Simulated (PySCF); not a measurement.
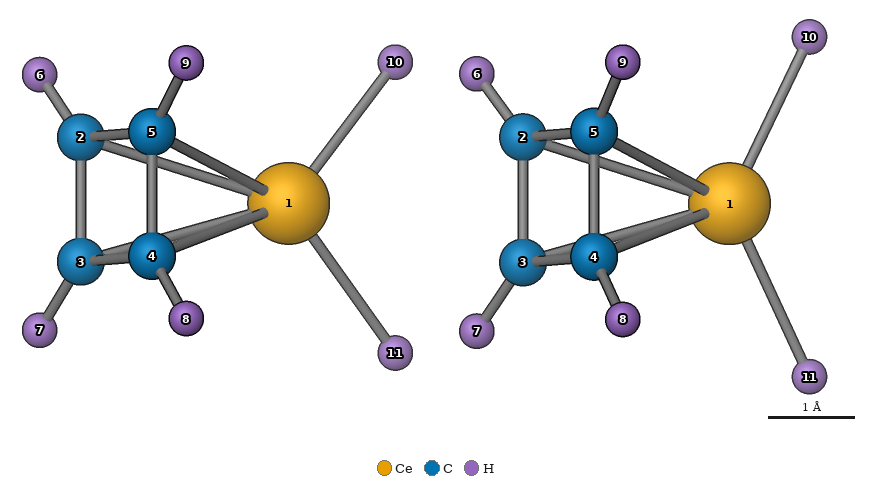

Two geometries of C₄H₆Ce (charge −1), drawn at one scale. One is the start of a relaxation, the other its converged end. The picture is a ball-and-stick view, seen at a tilt.

All numbers below come from PySCF 2.14.0, RKS TPSS, Ce lcecp-1-SVP with ECP47, C def2-SVP, H def2-SVP; non-relativistic Hamiltonian with scalar-relativistic core potentials; density fitting. Set-up: symmetry kept (C2v).

Which one is relaxed?

Answer. The right one is the relaxed one. Over 10 geometry steps the energy falls by 0.176 eV. The largest force component goes from 0.35 to 0.011 eV/Å. The largest moves after the best rigid fit, 0.41 Å, are those of H10 and H11. Largest moves by element: H 0.41 Å, C 0.10 Å, Ce 0.08 Å. Among the contacts that change: Ce1–C2 2.667 → 2.652 Å, C2–C3 1.457 → 1.469 Å, Ce1–H10 2.287 → 2.297 Å, C2–H6 1.091 → 1.096 Å. Among the angles between lasting bonds that change: H10–Ce1–H11 96.4° → 120.3°, C2–Ce1–H10 114.3° → 102.6°, C2–Ce1–H11 144.9° → 134.3°.

Limits of the set-up: the basis has no diffuse functions, which an anion needs.

Cost: the PySCF run behind this (11 atoms in its input) took 77 s of wall time on 2 threads of Intel Xeon 6975P-C (Granite Rapids). The host was shared, so the time is rough.
